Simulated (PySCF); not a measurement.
**C3H13NOSi2: NMR shielding calculation**

The run: NMR shielding calculation of C3H13NOSi2, SMILES CC(C)O[Si@@H](N)[SiH3]. Method and program: GIAO PBE0/pcSseg-1 NMR shielding, non-relativistic, gas phase (PySCF 2.14.0).

The run did not end well. The geometry comes from this level: GFN2-xTB.

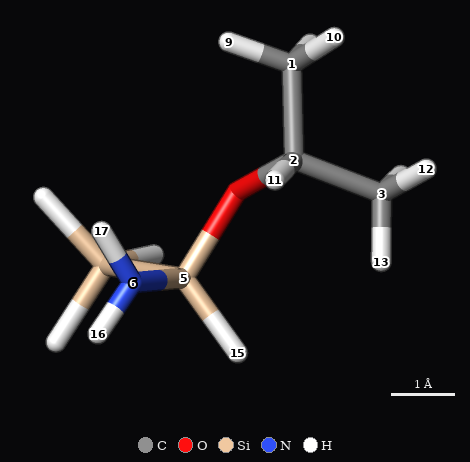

Figure 1. The structure as given in the input (stick view, seen at a tilt; atoms are numbered from 1 in the order of the input).

**Input**
```
{"job": {"kind": "nmr", "xc": "PBE0", "basis": "pcSseg-1", "pop": true, "scf": {"guess": "random", "diis": false, "max_cycle": 50}}, "charge": 0, "multiplicity": 1}
C     -1.984552     0.240936     1.455166
C     -1.352013     0.183490     0.067786
C     -2.104899    -0.774430    -0.849420
O     -0.020359    -0.242674     0.210675
Si     1.264286     0.108198    -0.712953
N      1.342296     1.834684    -0.894283
Si     2.928503    -0.959276     0.451083
H     -1.970003    -0.748621     1.905816
H     -1.421931     0.918587     2.092525
H     -3.011723     0.589293     1.387644
H     -1.357078     1.186835    -0.379057
H     -3.138428    -0.457750    -0.959830
H     -1.630724    -0.795458    -1.827059
H     -2.081423    -1.777688    -0.430560
H      1.079698    -0.289818    -2.120794
H      2.070516     2.223330    -1.470779
H      1.237998     2.402965    -0.067062
H      2.732615    -2.397607     0.652394
H      4.188306    -0.826755    -0.295675
H      3.223766    -0.407562     1.781345
```

The first line tells a small driver script what to run in PySCF; the rest is the geometry in Å.

Run on 1 CPU thread, shared host.

Run as:
```bash
OMP_NUM_THREADS=1 python <driver script> task.json out
```

**Output**
```
final grid: 149512 points
cycle   1  E = -830.4472527396  dE =  5.376e-01  |g| = 7.900e-01  |ddm| = 3.806e+00
cycle   2  E = -830.2990079391  dE =  1.482e-01  |g| = 1.181e+00  |ddm| = 1.784e+00
cycle   3  E = -830.0343370640  dE =  2.647e-01  |g| = 1.779e+00  |ddm| = 2.242e+00
cycle   4  E = -827.6349173791  dE =  2.399e+00  |g| = 3.388e+00  |ddm| = 7.633e+00
cycle   5  E = -817.6642903364  dE =  9.971e+00  |g| = 7.097e+00  |ddm| = 9.420e+00
cycle   6  E = -698.4658900577  dE =  1.192e+02  |g| = 1.141e+01  |ddm| = 1.570e+02
cycle   7  E = -522.8378783267  dE =  1.756e+02  |g| = 2.531e+01  |ddm| = 1.605e+02
cycle   8  E = -440.9066623007  dE =  8.193e+01  |g| = 2.714e+01  |ddm| = 7.896e+01
cycle   9  E = -290.6863124128  dE =  1.502e+02  |g| = 2.737e+01  |ddm| = 7.611e+01
cycle  10  E = -429.5542813788  dE = -1.389e+02  |g| = 3.269e+01  |ddm| = 3.898e+01
cycle  11  E = -245.7363004404  dE =  1.838e+02  |g| = 2.995e+01  |ddm| = 4.203e+01
cycle  12  E = -429.5222488749  dE = -1.838e+02  |g| = 3.282e+01  |ddm| = 4.154e+01
cycle  13  E = -243.7136974564  dE =  1.858e+02  |g| = 2.946e+01  |ddm| = 4.179e+01
cycle  14  E = -429.5723568685  dE = -1.859e+02  |g| = 3.283e+01  |ddm| = 4.178e+01
cycle  15  E = -243.6579983869  dE =  1.859e+02  |g| = 2.944e+01  |ddm| = 4.179e+01
cycle  16  E = -429.5742395887  dE = -1.859e+02  |g| = 3.283e+01  |ddm| = 4.179e+01
cycle  17  E = -243.6561978289  dE =  1.859e+02  |g| = 2.944e+01  |ddm| = 4.179e+01
cycle  18  E = -429.5743047382  dE = -1.859e+02  |g| = 3.283e+01  |ddm| = 4.179e+01
cycle  19  E = -243.6561378980  dE =  1.859e+02  |g| = 2.944e+01  |ddm| = 4.179e+01
cycle  20  E = -429.5743069440  dE = -1.859e+02  |g| = 3.283e+01  |ddm| = 4.179e+01
cycle  21  E = -243.6561358912  dE =  1.859e+02  |g| = 2.944e+01  |ddm| = 4.179e+01
cycle  22  E = -429.5743070183  dE = -1.859e+02  |g| = 3.283e+01  |ddm| = 4.179e+01
cycle  23  E = -243.6561358238  dE =  1.859e+02  |g| = 2.944e+01  |ddm| = 4.179e+01
cycle  24  E = -429.5743070208  dE = -1.859e+02  |g| = 3.283e+01  |ddm| = 4.179e+01
cycle  25  E = -243.6561358216  dE =  1.859e+02  |g| = 2.944e+01  |ddm| = 4.179e+01
cycle  26  E = -429.5743070208  dE = -1.859e+02  |g| = 3.283e+01  |ddm| = 4.179e+01
cycle  27  E = -243.6561358215  dE =  1.859e+02  |g| = 2.944e+01  |ddm| = 4.179e+01
cycle  28  E = -429.5743070208  dE = -1.859e+02  |g| = 3.283e+01  |ddm| = 4.179e+01
cycle  29  E = -243.6561358215  dE =  1.859e+02  |g| = 2.944e+01  |ddm| = 4.179e+01
cycle  30  E = -429.5743070208  dE = -1.859e+02  |g| = 3.283e+01  |ddm| = 4.179e+01
cycle  31  E = -243.6561358215  dE =  1.859e+02  |g| = 2.944e+01  |ddm| = 4.179e+01
cycle  32  E = -429.5743070208  dE = -1.859e+02  |g| = 3.283e+01  |ddm| = 4.179e+01
cycle  33  E = -243.6561358215  dE =  1.859e+02  |g| = 2.944e+01  |ddm| = 4.179e+01
cycle  34  E = -429.5743070208  dE = -1.859e+02  |g| = 3.283e+01  |ddm| = 4.179e+01
cycle  35  E = -243.6561358215  dE =  1.859e+02  |g| = 2.944e+01  |ddm| = 4.179e+01
cycle  36  E = -429.5743070208  dE = -1.859e+02  |g| = 3.283e+01  |ddm| = 4.179e+01
cycle  37  E = -243.6561358215  dE =  1.859e+02  |g| = 2.944e+01  |ddm| = 4.179e+01
cycle  38  E = -429.5743070208  dE = -1.859e+02  |g| = 3.283e+01  |ddm| = 4.179e+01
cycle  39  E = -243.6561358215  dE =  1.859e+02  |g| = 2.944e+01  |ddm| = 4.179e+01
cycle  40  E = -429.5743070208  dE = -1.859e+02  |g| = 3.283e+01  |ddm| = 4.179e+01
cycle  41  E = -243.6561358215  dE =  1.859e+02  |g| = 2.944e+01  |ddm| = 4.179e+01
cycle  42  E = -429.5743070208  dE = -1.859e+02  |g| = 3.283e+01  |ddm| = 4.179e+01
cycle  43  E = -243.6561358215  dE =  1.859e+02  |g| = 2.944e+01  |ddm| = 4.179e+01
cycle  44  E = -429.5743070208  dE = -1.859e+02  |g| = 3.283e+01  |ddm| = 4.179e+01
cycle  45  E = -243.6561358215  dE =  1.859e+02  |g| = 2.944e+01  |ddm| = 4.179e+01
cycle  46  E = -429.5743070208  dE = -1.859e+02  |g| = 3.283e+01  |ddm| = 4.179e+01
cycle  47  E = -243.6561358215  dE =  1.859e+02  |g| = 2.944e+01  |ddm| = 4.179e+01
cycle  48  E = -429.5743070208  dE = -1.859e+02  |g| = 3.283e+01  |ddm| = 4.179e+01
cycle  49  E = -243.6561358215  dE =  1.859e+02  |g| = 2.944e+01  |ddm| = 4.179e+01
cycle  50  E = -429.5743070208  dE = -1.859e+02  |g| = 3.283e+01  |ddm| = 4.179e+01
SCF not converged, last energy = -429.5743070208
```

**Outcome**

| quantity | value |
| --- | --- |
| outcome | not converged |
| total energy | −429.574307 hartree |
| HOMO | −155.51 eV |
| LUMO | −137.20 eV |
| dipole moment | 564.39 D |
| wall time | 2.5 min |
| peak memory | 0.81 GiB |

**What went wrong**

Some settings of this run were drawn to be unusual or wrong. The run did not converge. At least one of its steps failed, so the values that rest on that step are not results.
